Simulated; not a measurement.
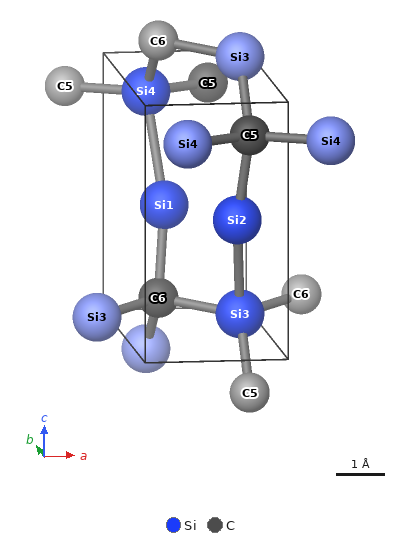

Figure 1. The input geometry of run 1 (ball-and-stick view of the cell of the calculation, seen slightly off an axis; neighbours outside the cell are drawn fainter; atoms are numbered from 1 in the order of the input).

## What a change does: single-point calculation on Si₂C

System: Si₂C (P2₁, 6 atoms in the cell).
Method of run 1: DFT PBE, scalar-relativistic, plane waves, PAW, spin-polarised.

The structure was made by swapping elements on the sites of another compound; it need not be a known phase. Text and figures count atoms from 1; the logs count them from 0 in places.

### The input, run 1
```yaml
crystal:
  lattice:
    - [3.0369202535, 0.0, 0.0]
    - [0.0, 4.6413929809, 0.0]
    - [-0.1233405512, 0.0, 5.5257396248]
  atoms:
    - { symbol: Si, position: [0.3176303405, 0.631347165, 0.4807091086] }
    - { symbol: Si, position: [0.6823696595, 0.131347165, 0.5192908914] }
    - { symbol: Si, position: [0.7556788828, 0.3164350215, 0.1157124076] }
    - { symbol: Si, position: [0.2443211172, 0.8164350215, 0.8842875924] }
    - { symbol: C, position: [0.7460535042, 0.0521908197, 0.863638167], spin: 1.0 }
    - { symbol: C, position: [0.2539464958, 0.5521908197, 0.136361833], spin: 1.0 }
basis:
  ecutwfc: 420
kpoints:
  mp_grid: { grid: [6, 4, 4] }
hamiltonian:
  xc: pbe
scf:
  occupations: { method: gaussian, width: 0.1 }
  lower_state_search: "off"
output:
  forces: true
  stress: true
  eigenvalues: true
  populations: true
magnetization:
  spin_polarized: true
```

Command:
```bash
dft run input.yaml --threads 1 --pin off --max-ram 2560MiB --backend cpu --events-out ev --progress --plain --runs-dir out
```

Hardware: 1 thread of Intel Xeon (Granite Rapids), 176 GiB of memory available, shared host.

### Output, shortened to warnings, some set-up lines, iterations and results (run 1)
```
WARN: the starting moments were not kept: the SCF closed with an absolute magnetisation of 1.2e-5 μB, where they sum to 2 μB in size (2 sites). That is at most 0.1 of that sum. Measured as dr2_m measures the in/out step, that magnetisation stands 9.0e-12 eV from none, at or under the dr2_threshold of 1.0e-7 eV: it is no larger than a step whose dr2_m would equal this threshold. The system may …
Basis set: ecut = 420 eV, 1507 PW (Γ), exchange–correlation on 48×64×80 points (8 copies of the dense FFT grid, shifted against one another)
Symmetry: 2 space group operations
k-points: 42 of 96 (time reversal used)
Initial density: superposition of atomic densities (chi_scale 0.1, normalization cell, long waves kept (reshape's long-wave potential 0.09 eV rms))
[...]
SCF iter   1: F=—  HF=-3046.062121 eV  |F-HF|=—  |Δ(HF+E_count)|=         —  Δρ=7.25e-2 (↑3.75e-2 ↓7.25e-2)  dr2=1.10e1  dr2_m=4.45e-1  M=0.246 μB ∫|m|=0.462 μB  β_m=0.30  …
SCF iter   2: F=—  HF=-3044.379015 eV  |F-HF|=—  |Δ(HF+E_count)|=    1.68e0  Δρ=4.58e-2 (↑2.30e-2 ↓4.58e-2)  dr2=3.97e0  dr2_m=2.35e-1  M=0.204 μB ∫|m|=0.363 μB  β_m=0.30  …
SCF iter   3: F=—  HF=-3043.480817 eV  |F-HF|=—  |Δ(HF+E_count)|=   8.98e-1  Δρ=1.91e-2 (↑1.91e-2 ↓1.64e-2)  dr2=2.93e-1  dr2_m=1.36e-1  M=0.144 μB ∫|m|=0.279 μB  β_m=0.30  …
SCF iter   4: F=—  HF=-3043.487516 eV  |F-HF|=—  |Δ(HF+E_count)|=   6.70e-3  Δρ=1.07e-2 (↑1.07e-2 ↓1.05e-2)  dr2=2.70e-2  dr2_m=7.57e-2  M=0.120 μB ∫|m|=0.226 μB  β_m=0.30  …
SCF iter   5: F=—  HF=-3043.519089 eV  |F-HF|=—  |Δ(HF+E_count)|=   3.16e-2  Δρ=8.04e-3 (↑7.81e-3 ↓8.04e-3)  dr2=6.96e-3  dr2_m=4.32e-2  M=0.100 μB ∫|m|=0.185 μB  β_m=0.30  …
[... 5 lines ...]
SCF iter  11: F=—  HF=-3043.561945 eV  |F-HF|=—  |Δ(HF+E_count)|=   1.89e-5  Δρ=2.39e-5 (↑2.23e-5 ↓2.39e-5)  dr2=7.37e-8  dr2_m=3.66e-7  M=0.002 μB ∫|m|=0.002 μB  β_m=0.96  …
SCF iter  12: F=-3043.561946 eV  HF=-3043.561946 eV  |F-HF|=3.18e-8  |Δ(HF+E_count)|=   1.36e-6  Δρ=8.72e-6 (↑8.72e-6 ↓6.92e-6)  dr2=5.13e-8  dr2_m=3.40e-8  M=0.001 μB …
SCF iter  13: F=-3043.561946 eV  HF=-3043.561946 eV  |F-HF|=1.21e-9  |Δ(HF+E_count)|=   1.25e-7  Δρ=9.53e-7 (↑7.15e-7 ↓9.53e-7)  dr2=2.25e-10  dr2_m=4.57e-10  M=0.000 μB …
SCF iter  14: F=-3043.561946 eV  HF=-3043.561946 eV  |F-HF|=6.64e-11  |Δ(HF+E_count)|=   2.05e-9  Δρ=1.76e-7 (↑1.76e-7 ↓1.72e-7)  dr2=5.51e-12  dr2_m=2.04e-11  M=0.000 μB …
SCF 1 converged in 14 iterations: F = -3043.561946 eV  dr2 = 5.51e-12
SCF converged after 14 iterations
Magnetization: 0.0000 μB (12.0000 up, 12.0000 down)
Absolute magnetization: 0.0000 μB (∫|ρ↑−ρ↓|, with the PAW one-centre terms)
Spin contamination: 0.0000 ħ² per cell (⟨S²⟩ above its minimum at these occupations)
Per-site moments (μB) at R_I (Å): [(1.2148387282642513e-7, 0.8018119633084697), (1.2148387284870646e-7, 0.8018119633084699), (5.896607002746791e-7, 0.7655594918398657), (5.896607002810903e-7, 0.7655594918398658), (-2.4944791859435557e-7, 0.7655594918398657), (-2.4944791863014166e-7, …
Free energy (F): -3043.561946 eV
Harris-Foulkes:  -3043.561946 eV  (|F-HF|=6.64e-11)
Internal energy: -3043.550774 eV  (E = F + TS)
E sigma→0 (E₀):  -3043.556360 eV
Entropy (-TS):   -0.011172 eV (-1.862 meV/atom)
Fermi energy:    9.308775 eV
--- Per-component energies (eV) ---
  E_band       = 64.872185
  E_kinetic    = 349.497417
  E_local      = -320.803128  (includes V_loc(G=0)·N_el)
  E_nonlocal   = 154.573401
  E_hartree    = 107.630758
  E_xc         = -320.571964
  E_vxc        = -311.214300  (∫ρ·V_xc dr)
  E_paw        = -2248.786446  (= ΣΔE_a)
  E_vpaw       = -22.442751  (= ΣTr[D̂ρ^β])
  E_aug_tail   = 0.000038  (compensation charges beyond the density's cutoff)
  E_ewald      = -765.090850
  E_smearing   = -0.011172  (= −TS)
  E_closure    = 0.000000  (closes the sum)
  Σ components = -3043.561946   (vs F -3043.561946, Δ=0.00e0)
--- Forces (eV/Å), atoms counted from 1 ---
  atom   1  Si     0.00617991     0.02544589     0.00391428
  atom   2  Si    -0.00617991     0.02544589    -0.00391428
  atom   3  Si     0.00377573    -0.01732850     0.10505140
  atom   4  Si    -0.00377573    -0.01732850    -0.10505140
  atom   5  C      0.00296943    -0.00811679    -0.12011617
  atom   6  C     -0.00296943    -0.00811679     0.12011617
  max |Σ_I F_I| component: 1.18e-6 eV/Å
--- Stress (GPa, compression-positive) ---
        0.371818      -0.000000       0.174954
       -0.000000       2.023179       0.000000
        0.174954       0.000000      -0.783260
  P = ⅓ Tr σ = 0.5372 GPa (5.372 kbar)
--- Löwdin populations: 6 sites ---
  site symbol       q [e]    m [muB]
     0     Si      3.7926     0.0000
     1     Si      3.7926     0.0000
     2     Si      3.1406     0.0000
     3     Si      3.1406     0.0000
     4      C      4.9203    -0.0000
     5      C      4.9203    -0.0000
  spilling = 0.012214 (of n_electrons = 24.000000)
```

For run 2 the input was changed thus:
```diff
-    - { symbol: C, position: [0.7460535042, 0.0521908197, 0.863638167], spin: 1.0 }
-    - { symbol: C, position: [0.2539464958, 0.5521908197, 0.136361833], spin: 1.0 }
+    - { symbol: C, position: [0.7460535042, 0.0521908197, 0.863638167] }
+    - { symbol: C, position: [0.2539464958, 0.5521908197, 0.136361833] }
-  populations: true
-magnetization:
-  spin_polarized: true
```

Predict how the results change.

The energy is the same within 0.01 meV per atom. The SCF takes 7 iterations against 14. On the same kind of shared host run 2 took about 0.26 times as long. The two runs start from different initial densities, which also moves the count.

### Output, shortened to warnings, some set-up lines, iterations and results (run 2)
```
Basis set: ecut = 420 eV, 1507 PW (Γ), exchange–correlation on 48×64×80 points (8 copies of the dense FFT grid, shifted against one another)
Symmetry: 2 space group operations
k-points: 42 of 96 (time reversal used)
Initial density: superposition of atomic densities (neutral atoms: chi_scale 0, normalization atom), corrected by the library's trained network
[...]
SCF iter   1: F=—  HF=-3043.571881 eV  |F-HF|=—  |Δ(HF+E_count)|=         —  Δρ=5.23e-3  dr2=4.43e-2  ethr=1.77e-3  ⟨swp⟩=6.1  Hψ=4632  notcnv=0
SCF iter   2: F=—  HF=-3043.565704 eV  |F-HF|=—  |Δ(HF+E_count)|=   6.18e-3  Δρ=3.07e-3  dr2=1.70e-2  ethr=1.85e-4  ⟨swp⟩=1.0  Hψ=1092  notcnv=0
SCF iter   3: F=—  HF=-3043.561948 eV  |F-HF|=—  |Δ(HF+E_count)|=   3.76e-3  Δρ=5.72e-4  dr2=3.04e-4  ethr=7.07e-5  ⟨swp⟩=2.8  Hψ=1024  notcnv=0
SCF iter   4: F=—  HF=-3043.561936 eV  |F-HF|=—  |Δ(HF+E_count)|=   1.23e-5  Δρ=2.21e-4  dr2=7.79e-5  ethr=1.27e-6  ⟨swp⟩=2.3  Hψ=1199  notcnv=0
SCF iter   5: F=—  HF=-3043.561944 eV  |F-HF|=—  |Δ(HF+E_count)|=   8.78e-6  Δρ=5.64e-5  dr2=4.31e-6  ethr=3.25e-7  ⟨swp⟩=2.7  Hψ=1210  notcnv=0
SCF iter   6: F=—  HF=-3043.561946 eV  |F-HF|=—  |Δ(HF+E_count)|=   1.47e-6  Δρ=1.55e-5  dr2=2.03e-7  ethr=1.80e-8  ⟨swp⟩=2.6  Hψ=1148  notcnv=0
SCF iter   7: F=-3043.561946 eV  HF=-3043.561946 eV  |F-HF|=4.94e-9  |Δ(HF+E_count)|=   1.54e-7  Δρ=2.86e-6  dr2=7.68e-9  ethr=4.17e-10  ⟨swp⟩=8.9  Hψ=3683  notcnv=0
SCF 1 converged in 7 iterations: F = -3043.561946 eV  dr2 = 7.68e-9
SCF converged after 7 iterations
Free energy (F): -3043.561946 eV
Harris-Foulkes:  -3043.561946 eV  (|F-HF|=4.94e-9)
Internal energy: -3043.550774 eV  (E = F + TS)
E sigma→0 (E₀):  -3043.556360 eV
Entropy (-TS):   -0.011172 eV (-1.862 meV/atom)
Fermi energy:    9.308784 eV
--- Per-component energies (eV) ---
  E_band       = 64.872481
  E_kinetic    = 349.497342
  E_local      = -320.802910  (includes V_loc(G=0)·N_el)
  E_nonlocal   = 154.573267
  E_hartree    = 107.630702
  E_xc         = -320.571938
  E_vxc        = -311.214273  (∫ρ·V_xc dr)
  E_paw        = -2248.786426  (= ΣΔE_a)
  E_vpaw       = -22.442730  (= ΣTr[D̂ρ^β])
  E_aug_tail   = 0.000038  (compensation charges beyond the density's cutoff)
  E_ewald      = -765.090850
  E_smearing   = -0.011172  (= −TS)
  E_closure    = -0.000000  (closes the sum)
  Σ components = -3043.561946   (vs F -3043.561946, Δ=0.00e0)
--- Forces (eV/Å), atoms counted from 1 ---
  atom   1  Si     0.00617773     0.02544639     0.00391817
  atom   2  Si    -0.00617773     0.02544639    -0.00391817
  atom   3  Si     0.00377627    -0.01733192     0.10504657
  atom   4  Si    -0.00377627    -0.01733192    -0.10504657
  atom   5  C      0.00297240    -0.00808801    -0.12010755
  atom   6  C     -0.00297240    -0.00808801     0.12010755
  max |Σ_I F_I| component: 5.29e-5 eV/Å
--- Stress (GPa, compression-positive) ---
        0.371814      -0.000000       0.174967
       -0.000000       2.023146       0.000000
        0.174967       0.000000      -0.783244
  P = ⅓ Tr σ = 0.5372 GPa (5.372 kbar)
```

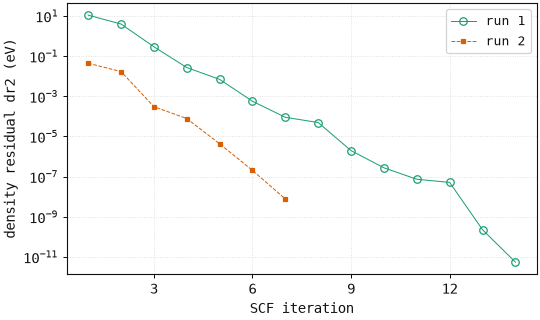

Figure 2. Convergence of the two runs: density residual dr2 against the SCF iteration. Run 1 takes 14 iterations in all, and run 2 takes 7.

### The two runs side by side

| quantity | run 1 | run 2 |
| --- | --- | --- |
| outcome | converged | converged |
| free energy per atom (eV) | −507.2603 | −507.2603 |
| energy per atom, smearing taken to zero (eV) | −507.2594 | −507.2594 |
| gap on the mesh (eV) | 0.00 | 0.00 |
| net moment of the cell (μB) | 0.00 | – |
| absolute moment of the cell (μB) | 0.00 | – |
| pressure (GPa) | 0.54 | 0.54 |
| largest force (eV/Å) | 0.120 | 0.120 |
| SCF iterations | 14 | 7 |
| irreducible k-points | 42 | 42 |
| plane waves at Γ | 1507 | 1507 |
| wall time (shared host) | 20 s | 5.2 s |

For run 1: Warnings: some starting moments were not kept.
